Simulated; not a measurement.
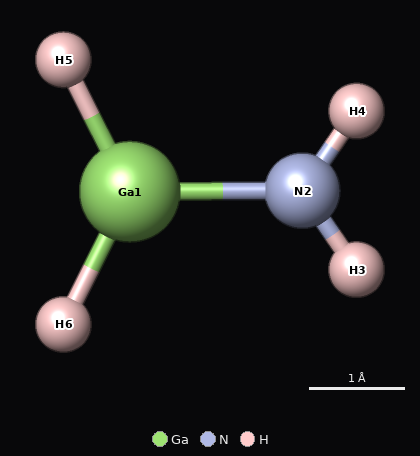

The structure as given in the input (ball-and-stick view, seen on its broad side; atoms are numbered from 1 in the order of the input). Sticks mark near contacts. Bond lengths as drawn: Ga–H 1.56 Å, Ga–N 1.82 Å and H–N 1.01 Å.

Run report: GaNH₄, molecular dynamics (part 1 of 5)

GaNH₄, computed with RKS B3LYP-D4/def2-SVP.

It belongs to a series of runs on one base structure; here: dynamics from the start. Figures and captions count atoms from 1; the log counts them from 0 in places.

Input file:
```yaml
crystal:
  periodic: [false, false, false]
  atoms:
    - { symbol: Ga, position_ang: [0.0, 0.0, 0.012921] }
    - { symbol: "N", position_ang: [0.0, 0.0, 1.832379] }
    - { symbol: H, position_ang: [-0.835101, -0.074055, 2.404479] }
    - { symbol: H, position_ang: [0.835101, 0.074055, 2.404479] }
    - { symbol: H, position_ang: [1.394179, 0.123609, -0.687129] }
    - { symbol: H, position_ang: [-1.394179, -0.123609, -0.687129] }
basis:
  gaussian: { orbitals: def2-SVP }
hamiltonian:
  xc: b3lyp
  dispersion: d4
md:
  timestep: 0.5
  n_steps: 166
  ensemble: nvt_langevin
  temperature: 500.0
  initial_velocities: maxwell_boltzmann
  seed: 986671
  friction: 0.001
```

Run on 1 thread of AMD EPYC (Zen 5), 24 GiB of memory available, shared host.

Command:
```bash
dft run input.yaml --threads 1 --pin off --max-ram 2048MiB --backend cpu --events-out ev --progress --plain --runs-dir out
```

Log:
```
Engine: dft, x86_64-unknown-linux-gnu
Functional definition: B3LYP
  parameter a0 = 0.2
  parameter ax = 0.72
  parameter ac = 0.81
  exchange = (1 - a0 - ax)*slater_x + ax*b88_x + a0*exact_x
  correlation = (1 - ac)*vwn_rpa_c + ac*lyp_c
720 factors; integrals over basis functions are off by at most 3.3e-4 eV
mean field evaluation 1: about -53919.5426 eV, gradient 6.2e1 eV
mean field evaluation 2: about -53887.0510 eV, gradient 1.2e2 eV
mean field evaluation 4: about -53926.8416 eV, gradient 5.9e0 eV
mean field evaluation 8: about -53926.8827 eV, gradient 1.2e-1 eV
mean field evaluation 16: about -53926.8828 eV, gradient 7.7e-6 eV
mean field -53926.88276797 eV, -1981.7763887690 hartree, gradient 7.7e-6 eV, S^2 0.000000; 0 other end points of the search recorded, 0 dependent functions left out
the calculation of the forces begins
reference -53926.88299405 eV, -1981.7763970770 hartree; 21, 21 occupied and 45, 45 virtual orbitals, 720 factors
md step     0: t =     0.00 fs  T =   416.7 K  F+E_penalty+E_count = -53927.00408389 eV  E_kin = 0.323150 eV  (27 SCF iters)
these checks for a lower state are left out or cut short: starts, cluster_reference, orbital_swaps, neighbouring_geometries, increment
720 factors; integrals over basis functions are off by at most 3.4e-4 eV
mean field -53926.88006814 eV, -1981.7762895519 hartree, gradient 4.2e-5 eV, S^2 0.000000; 0 other end points of the search recorded, 0 dependent functions left out
the calculation of the forces begins
reference -53926.88029403 eV, -1981.7762978532 hartree; 21, 21 occupied and 45, 45 virtual orbitals, 720 factors
md step     1: t =     0.50 fs  T =   397.2 K  F+E_penalty+E_count = -53927.00139426 eV  E_kin = 0.308074 eV  (25 SCF iters, 3 dispersion substeps)
[... from here on the SCF iterations and repeated set-up lines of each step are left out, up to the last step ...]
md step     2: t =     1.00 fs  T =   394.5 K  F+E_penalty+E_count = -53926.99421770 eV  E_kin = 0.305982 eV  (25 SCF iters, 3 dispersion substeps)
md step     3: t =     1.50 fs  T =   380.8 K  F+E_penalty+E_count = -53926.98493620 eV  E_kin = 0.295310 eV  (24 SCF iters, 3 dispersion substeps)
md step     4: t =     2.00 fs  T =   377.7 K  F+E_penalty+E_count = -53926.97646904 eV  E_kin = 0.292903 eV  (25 SCF iters, 3 dispersion substeps)
md step     5: t =     2.50 fs  T =   367.6 K  F+E_penalty+E_count = -53926.97048748 eV  E_kin = 0.285096 eV  (26 SCF iters, 3 dispersion substeps)
md step     6: t =     3.00 fs  T =   368.7 K  F+E_penalty+E_count = -53926.96706291 eV  E_kin = 0.285917 eV  (26 SCF iters, 3 dispersion substeps)
md step     7: t =     3.50 fs  T =   362.1 K  F+E_penalty+E_count = -53926.96420540 eV  E_kin = 0.280857 eV  (25 SCF iters, 3 dispersion substeps)
md step     8: t =     4.00 fs  T =   358.4 K  F+E_penalty+E_count = -53926.95974319 eV  E_kin = 0.277973 eV  (25 SCF iters, 3 dispersion substeps)
md step     9: t =     4.50 fs  T =   337.5 K  F+E_penalty+E_count = -53926.95276027 eV  E_kin = 0.261778 eV  (26 SCF iters, 3 dispersion substeps)
md step    10: t =     5.00 fs  T =   323.7 K  F+E_penalty+E_count = -53926.94323314 eV  E_kin = 0.251083 eV  (25 SCF iters, 3 dispersion substeps)
md step    11: t =     5.50 fs  T =   311.7 K  F+E_penalty+E_count = -53926.93236934 eV  E_kin = 0.241721 eV  (23 SCF iters, 3 dispersion substeps)
md step    12: t =     6.00 fs  T =   311.1 K  F+E_penalty+E_count = -53926.92245871 eV  E_kin = 0.241309 eV  (22 SCF iters, 3 dispersion substeps)
md step    13: t =     6.50 fs  T =   292.0 K  F+E_penalty+E_count = -53926.91511842 eV  E_kin = 0.226480 eV  (22 SCF iters, 3 dispersion substeps)
md step    14: t =     7.00 fs  T =   280.2 K  F+E_penalty+E_count = -53926.91120418 eV  E_kin = 0.217330 eV  (22 SCF iters, 3 dispersion substeps)
md step    15: t =     7.50 fs  T =   278.7 K  F+E_penalty+E_count = -53926.91040232 eV  E_kin = 0.216119 eV  (23 SCF iters, 3 dispersion substeps)
md step    16: t =     8.00 fs  T =   279.5 K  F+E_penalty+E_count = -53926.91077727 eV  E_kin = 0.216737 eV  (23 SCF iters, 3 dispersion substeps)
md step    17: t =     8.50 fs  T =   276.0 K  F+E_penalty+E_count = -53926.91023018 eV  E_kin = 0.214019 eV  (22 SCF iters, 3 dispersion substeps)
md step    18: t =     9.00 fs  T =   280.7 K  F+E_penalty+E_count = -53926.90692685 eV  E_kin = 0.217692 eV  (25 SCF iters, 3 dispersion substeps)
md step    19: t =     9.50 fs  T =   273.8 K  F+E_penalty+E_count = -53926.90045066 eV  E_kin = 0.212363 eV  (23 SCF iters, 3 dispersion substeps)
md step    20: t =    10.00 fs  T =   276.1 K  F+E_penalty+E_count = -53926.89198782 eV  E_kin = 0.214099 eV  (21 SCF iters, 3 dispersion substeps)
md step    21: t =    10.50 fs  T =   272.0 K  F+E_penalty+E_count = -53926.88370719 eV  E_kin = 0.210981 eV  (23 SCF iters, 3 dispersion substeps)
md step    22: t =    11.00 fs  T =   274.6 K  F+E_penalty+E_count = -53926.87806824 eV  E_kin = 0.212950 eV  (26 SCF iters, 3 dispersion substeps)
md step    23: t =    11.50 fs  T =   270.4 K  F+E_penalty+E_count = -53926.87579148 eV  E_kin = 0.209738 eV  (23 SCF iters, 3 dispersion substeps)
md step    24: t =    12.00 fs  T =   272.9 K  F+E_penalty+E_count = -53926.87633878 eV  E_kin = 0.211680 eV  (22 SCF iters, 3 dispersion substeps)
md step    25: t =    12.50 fs  T =   269.3 K  F+E_penalty+E_count = -53926.87785110 eV  E_kin = 0.208887 eV  (23 SCF iters, 3 dispersion substeps)
md step    26: t =    13.00 fs  T =   277.9 K  F+E_penalty+E_count = -53926.87881178 eV  E_kin = 0.215542 eV  (23 SCF iters, 3 dispersion substeps)
md step    27: t =    13.50 fs  T =   274.1 K  F+E_penalty+E_count = -53926.87913249 eV  E_kin = 0.212615 eV  (23 SCF iters, 3 dispersion substeps)
md step    28: t =    14.00 fs  T =   274.2 K  F+E_penalty+E_count = -53926.87913097 eV  E_kin = 0.212694 eV  (23 SCF iters, 3 dispersion substeps)
md step    29: t =    14.50 fs  T =   276.4 K  F+E_penalty+E_count = -53926.87918320 eV  E_kin = 0.214349 eV  (23 SCF iters, 3 dispersion substeps)
md step    30: t =    15.00 fs  T =   274.6 K  F+E_penalty+E_count = -53926.88017699 eV  E_kin = 0.212938 eV  (23 SCF iters, 3 dispersion substeps)
md step    31: t =    15.50 fs  T =   275.2 K  F+E_penalty+E_count = -53926.88334672 eV  E_kin = 0.213408 eV  (22 SCF iters, 3 dispersion substeps)
md step    32: t =    16.00 fs  T =   279.5 K  F+E_penalty+E_count = -53926.88935683 eV  E_kin = 0.216761 eV  (22 SCF iters, 3 dispersion substeps)
md step    33: t =    16.50 fs  T =   293.9 K  F+E_penalty+E_count = -53926.89781666 eV  E_kin = 0.227901 eV  (23 SCF iters, 3 dispersion substeps)
md step    34: t =    17.00 fs  T =   307.6 K  F+E_penalty+E_count = -53926.90683481 eV  E_kin = 0.238525 eV  (22 SCF iters, 3 dispersion substeps)
md step    35: t =    17.50 fs  T =   316.4 K  F+E_penalty+E_count = -53926.91441299 eV  E_kin = 0.245352 eV  (22 SCF iters, 3 dispersion substeps)
md step    36: t =    18.00 fs  T =   327.0 K  F+E_penalty+E_count = -53926.91943556 eV  E_kin = 0.253598 eV  (26 SCF iters, 3 dispersion substeps)
md step    37: t =    18.50 fs  T =   330.3 K  F+E_penalty+E_count = -53926.92233755 eV  E_kin = 0.256140 eV  (26 SCF iters, 3 dispersion substeps)
md step    38: t =    19.00 fs  T =   329.6 K  F+E_penalty+E_count = -53926.92442508 eV  E_kin = 0.255648 eV  (26 SCF iters, 3 dispersion substeps)
md step    39: t =    19.50 fs  T =   330.4 K  F+E_penalty+E_count = -53926.92759027 eV  E_kin = 0.256222 eV  (23 SCF iters, 3 dispersion substeps)
md step    40: t =    20.00 fs  T =   342.1 K  F+E_penalty+E_count = -53926.93365671 eV  E_kin = 0.265353 eV  (23 SCF iters, 3 dispersion substeps)
md step    41: t =    20.50 fs  T =   356.7 K  F+E_penalty+E_count = -53926.94204702 eV  E_kin = 0.276621 eV  (25 SCF iters, 3 dispersion substeps)
md step    42: t =    21.00 fs  T =   360.6 K  F+E_penalty+E_count = -53926.95142188 eV  E_kin = 0.279658 eV  (25 SCF iters, 3 dispersion substeps)
md step    43: t =    21.50 fs  T =   374.0 K  F+E_penalty+E_count = -53926.95963380 eV  E_kin = 0.290082 eV  (25 SCF iters, 3 dispersion substeps)
md step    44: t =    22.00 fs  T =   388.3 K  F+E_penalty+E_count = -53926.96487911 eV  E_kin = 0.301112 eV  (26 SCF iters, 3 dispersion substeps)
md step    45: t =    22.50 fs  T =   379.5 K  F+E_penalty+E_count = -53926.96646653 eV  E_kin = 0.294358 eV  (26 SCF iters, 3 dispersion substeps)
md step    46: t =    23.00 fs  T =   375.5 K  F+E_penalty+E_count = -53926.96515077 eV  E_kin = 0.291211 eV  (25 SCF iters, 3 dispersion substeps)
md step    47: t =    23.50 fs  T =   364.0 K  F+E_penalty+E_count = -53926.96272433 eV  E_kin = 0.282339 eV  (25 SCF iters, 3 dispersion substeps)
md step    48: t =    24.00 fs  T =   362.9 K  F+E_penalty+E_count = -53926.96075579 eV  E_kin = 0.281477 eV  (25 SCF iters, 3 dispersion substeps)
md step    49: t =    24.50 fs  T =   353.5 K  F+E_penalty+E_count = -53926.95957018 eV  E_kin = 0.274167 eV  (26 SCF iters, 3 dispersion substeps)
md step    50: t =    25.00 fs  T =   347.3 K  F+E_penalty+E_count = -53926.95946014 eV  E_kin = 0.269328 eV  (26 SCF iters, 3 dispersion substeps)
md step    51: t =    25.50 fs  T =   348.2 K  F+E_penalty+E_count = -53926.95990437 eV  E_kin = 0.270026 eV  (25 SCF iters, 3 dispersion substeps)
md step    52: t =    26.00 fs  T =   350.3 K  F+E_penalty+E_count = -53926.95947696 eV  E_kin = 0.271694 eV  (26 SCF iters, 3 dispersion substeps)
md step    53: t =    26.50 fs  T =   348.8 K  F+E_penalty+E_count = -53926.95724549 eV  E_kin = 0.270479 eV  (26 SCF iters, 3 dispersion substeps)
md step    54: t =    27.00 fs  T =   343.5 K  F+E_penalty+E_count = -53926.95279457 eV  E_kin = 0.266415 eV  (26 SCF iters, 3 dispersion substeps)
md step    55: t =    27.50 fs  T =   330.4 K  F+E_penalty+E_count = -53926.94632756 eV  E_kin = 0.256225 eV  (25 SCF iters, 3 dispersion substeps)
md step    56: t =    28.00 fs  T =   320.1 K  F+E_penalty+E_count = -53926.93870044 eV  E_kin = 0.248283 eV  (22 SCF iters, 3 dispersion substeps)
md step    57: t =    28.50 fs  T =   325.8 K  F+E_penalty+E_count = -53926.93148394 eV  E_kin = 0.252672 eV  (23 SCF iters, 3 dispersion substeps)
md step    58: t =    29.00 fs  T =   323.5 K  F+E_penalty+E_count = -53926.92703498 eV  E_kin = 0.250916 eV  (23 SCF iters, 3 dispersion substeps)
md step    59: t =    29.50 fs  T =   322.4 K  F+E_penalty+E_count = -53926.92698386 eV  E_kin = 0.250009 eV  (22 SCF iters, 3 dispersion substeps)
md step    60: t =    30.00 fs  T =   324.7 K  F+E_penalty+E_count = -53926.92958139 eV  E_kin = 0.251847 eV  (23 SCF iters, 3 dispersion substeps)
md step    61: t =    30.50 fs  T =   324.1 K  F+E_penalty+E_count = -53926.93199080 eV  E_kin = 0.251380 eV  (26 SCF iters, 3 dispersion substeps)
md step    62: t =    31.00 fs  T =   323.1 K  F+E_penalty+E_count = -53926.93256625 eV  E_kin = 0.250596 eV  (25 SCF iters, 3 dispersion substeps)
md step    63: t =    31.50 fs  T =   311.3 K  F+E_penalty+E_count = -53926.93077138 eV  E_kin = 0.241406 eV  (26 SCF iters, 3 dispersion substeps)
md step    64: t =    32.00 fs  T =   317.5 K  F+E_penalty+E_count = -53926.92770068 eV  E_kin = 0.246268 eV  (23 SCF iters, 3 dispersion substeps)
md step    65: t =    32.50 fs  T =   307.9 K  F+E_penalty+E_count = -53926.92473176 eV  E_kin = 0.238780 eV  (23 SCF iters, 3 dispersion substeps)
md step    66: t =    33.00 fs  T =   306.0 K  F+E_penalty+E_count = -53926.92372283 eV  E_kin = 0.237357 eV  (22 SCF iters, 3 dispersion substeps)
md step    67: t =    33.50 fs  T =   309.6 K  F+E_penalty+E_count = -53926.92603303 eV  E_kin = 0.240152 eV  (25 SCF iters, 3 dispersion substeps)
md step    68: t =    34.00 fs  T =   319.3 K  F+E_penalty+E_count = -53926.93075401 eV  E_kin = 0.247626 eV  (23 SCF iters, 3 dispersion substeps)
md step    69: t =    34.50 fs  T =   328.6 K  F+E_penalty+E_count = -53926.93546916 eV  E_kin = 0.254842 eV  (25 SCF iters, 3 dispersion substeps)
md step    70: t =    35.00 fs  T =   331.3 K  F+E_penalty+E_count = -53926.93873479 eV  E_kin = 0.256963 eV  (26 SCF iters, 3 dispersion substeps)
md step    71: t =    35.50 fs  T =   331.9 K  F+E_penalty+E_count = -53926.93949406 eV  E_kin = 0.257441 eV  (25 SCF iters, 3 dispersion substeps)
md step    72: t =    36.00 fs  T =   317.8 K  F+E_penalty+E_count = -53926.93688840 eV  E_kin = 0.246440 eV  (25 SCF iters, 3 dispersion substeps)
md step    73: t =    36.50 fs  T =   308.5 K  F+E_penalty+E_count = -53926.93154568 eV  E_kin = 0.239250 eV  (25 SCF iters, 3 dispersion substeps)
md step    74: t =    37.00 fs  T =   302.3 K  F+E_penalty+E_count = -53926.92483798 eV  E_kin = 0.234469 eV  (23 SCF iters, 3 dispersion substeps)
md step    75: t =    37.50 fs  T =   289.6 K  F+E_penalty+E_count = -53926.91823812 eV  E_kin = 0.224566 eV  (23 SCF iters, 3 dispersion substeps)
md step    76: t =    38.00 fs  T =   286.3 K  F+E_penalty+E_count = -53926.91351815 eV  E_kin = 0.222005 eV  (23 SCF iters, 3 dispersion substeps)
md step    77: t =    38.50 fs  T =   289.6 K  F+E_penalty+E_count = -53926.91151563 eV  E_kin = 0.224633 eV  (22 SCF iters, 3 dispersion substeps)
md step    78: t =    39.00 fs  T =   299.7 K  F+E_penalty+E_count = -53926.91182012 eV  E_kin = 0.232463 eV  (22 SCF iters, 3 dispersion substeps)
md step    79: t =    39.50 fs  T =   298.3 K  F+E_penalty+E_count = -53926.91355796 eV  E_kin = 0.231321 eV  (23 SCF iters, 3 dispersion substeps)
md step    80: t =    40.00 fs  T =   306.6 K  F+E_penalty+E_count = -53926.91608605 eV  E_kin = 0.237781 eV  (23 SCF iters, 3 dispersion substeps)
md step    81: t =    40.50 fs  T =   299.8 K  F+E_penalty+E_count = -53926.91888571 eV  E_kin = 0.232547 eV  (23 SCF iters, 3 dispersion substeps)
md step    82: t =    41.00 fs  T =   304.1 K  F+E_penalty+E_count = -53926.92155379 eV  E_kin = 0.235877 eV  (22 SCF iters, 3 dispersion substeps)
md step    83: t =    41.50 fs  T =   308.4 K  F+E_penalty+E_count = -53926.92431484 eV  E_kin = 0.239201 eV  (21 SCF iters, 3 dispersion substeps)
md step    84: t =    42.00 fs  T =   316.8 K  F+E_penalty+E_count = -53926.92827648 eV  E_kin = 0.245693 eV  (21 SCF iters, 3 dispersion substeps)
md step    85: t =    42.50 fs  T =   319.7 K  F+E_penalty+E_count = -53926.93363604 eV  E_kin = 0.247970 eV  (23 SCF iters, 3 dispersion substeps)
md step    86: t =    43.00 fs  T =   319.4 K  F+E_penalty+E_count = -53926.94011612 eV  E_kin = 0.247696 eV  (23 SCF iters, 3 dispersion substeps)
md step    87: t =    43.50 fs  T =   332.3 K  F+E_penalty+E_count = -53926.94720860 eV  E_kin = 0.257717 eV  (25 SCF iters, 3 dispersion substeps)
md step    88: t =    44.00 fs  T =   329.7 K  F+E_penalty+E_count = -53926.95317729 eV  E_kin = 0.255675 eV  (26 SCF iters, 3 dispersion substeps)
md step    89: t =    44.50 fs  T =   342.7 K  F+E_penalty+E_count = -53926.95672254 eV  E_kin = 0.265786 eV  (26 SCF iters, 3 dispersion substeps)
md step    90: t =    45.00 fs  T =   348.2 K  F+E_penalty+E_count = -53926.95742046 eV  E_kin = 0.270015 eV  (25 SCF iters, 3 dispersion substeps)
md step    91: t =    45.50 fs  T =   339.8 K  F+E_penalty+E_count = -53926.95521799 eV  E_kin = 0.263567 eV  (25 SCF iters, 3 dispersion substeps)
md step    92: t =    46.00 fs  T =   329.4 K  F+E_penalty+E_count = -53926.95081347 eV  E_kin = 0.255440 eV  (25 SCF iters, 3 dispersion substeps)
md step    93: t =    46.50 fs  T =   327.1 K  F+E_penalty+E_count = -53926.94506967 eV  E_kin = 0.253712 eV  (23 SCF iters, 3 dispersion substeps)
md step    94: t =    47.00 fs  T =   321.3 K  F+E_penalty+E_count = -53926.93874065 eV  E_kin = 0.249189 eV  (23 SCF iters, 3 dispersion substeps)
md step    95: t =    47.50 fs  T =   315.4 K  F+E_penalty+E_count = -53926.93274382 eV  E_kin = 0.244644 eV  (23 SCF iters, 3 dispersion substeps)
md step    96: t =    48.00 fs  T =   313.0 K  F+E_penalty+E_count = -53926.92766625 eV  E_kin = 0.242725 eV  (22 SCF iters, 3 dispersion substeps)
md step    97: t =    48.50 fs  T =   316.0 K  F+E_penalty+E_count = -53926.92374224 eV  E_kin = 0.245105 eV  (22 SCF iters, 3 dispersion substeps)
md step    98: t =    49.00 fs  T =   312.7 K  F+E_penalty+E_count = -53926.92029767 eV  E_kin = 0.242515 eV  (23 SCF iters, 3 dispersion substeps)
md step    99: t =    49.50 fs  T =   310.9 K  F+E_penalty+E_count = -53926.91671257 eV  E_kin = 0.241159 eV  (23 SCF iters, 3 dispersion substeps)
md step   100: t =    50.00 fs  T =   303.7 K  F+E_penalty+E_count = -53926.91297440 eV  E_kin = 0.235534 eV  (23 SCF iters, 3 dispersion substeps)
md step   101: t =    50.50 fs  T =   297.5 K  F+E_penalty+E_count = -53926.90963163 eV  E_kin = 0.230756 eV  (22 SCF iters, 3 dispersion substeps)
md step   102: t =    51.00 fs  T =   289.9 K  F+E_penalty+E_count = -53926.90743414 eV  E_kin = 0.224860 eV  (22 SCF iters, 3 dispersion substeps)
md step   103: t =    51.50 fs  T =   284.4 K  F+E_penalty+E_count = -53926.90682468 eV  E_kin = 0.220574 eV  (22 SCF iters, 3 dispersion substeps)
md step   104: t =    52.00 fs  T =   283.2 K  F+E_penalty+E_count = -53926.90835068 eV  E_kin = 0.219608 eV  (22 SCF iters, 3 dispersion substeps)
md step   105: t =    52.50 fs  T =   294.6 K  F+E_penalty+E_count = -53926.91183401 eV  E_kin = 0.228460 eV  (22 SCF iters, 3 dispersion substeps)
md step   106: t =    53.00 fs  T =   301.4 K  F+E_penalty+E_count = -53926.91635158 eV  E_kin = 0.233758 eV  (23 SCF iters, 3 dispersion substeps)
md step   107: t =    53.50 fs  T =   305.5 K  F+E_penalty+E_count = -53926.92070690 eV  E_kin = 0.236903 eV  (22 SCF iters, 3 dispersion substeps)
md step   108: t =    54.00 fs  T =   307.0 K  F+E_penalty+E_count = -53926.92348344 eV  E_kin = 0.238083 eV  (23 SCF iters, 3 dispersion substeps)
md step   109: t =    54.50 fs  T =   315.4 K  F+E_penalty+E_count = -53926.92459086 eV  E_kin = 0.244584 eV  (25 SCF iters, 3 dispersion substeps)
md step   110: t =    55.00 fs  T =   311.8 K  F+E_penalty+E_count = -53926.92444535 eV  E_kin = 0.241796 eV  (25 SCF iters, 3 dispersion substeps)
md step   111: t =    55.50 fs  T =   309.5 K  F+E_penalty+E_count = -53926.92353959 eV  E_kin = 0.240038 eV  (23 SCF iters, 3 dispersion substeps)
md step   112: t =    56.00 fs  T =   305.7 K  F+E_penalty+E_count = -53926.92271409 eV  E_kin = 0.237114 eV  (26 SCF iters, 3 dispersion substeps)
```

Run time: the B3LYP-D4/def2-SVP dynamics run behind this (6 atoms in its input) took 2.4 min of wall time on one thread of AMD EPYC 9B45 (Zen 5). The machine was shared, and the program was a development build.
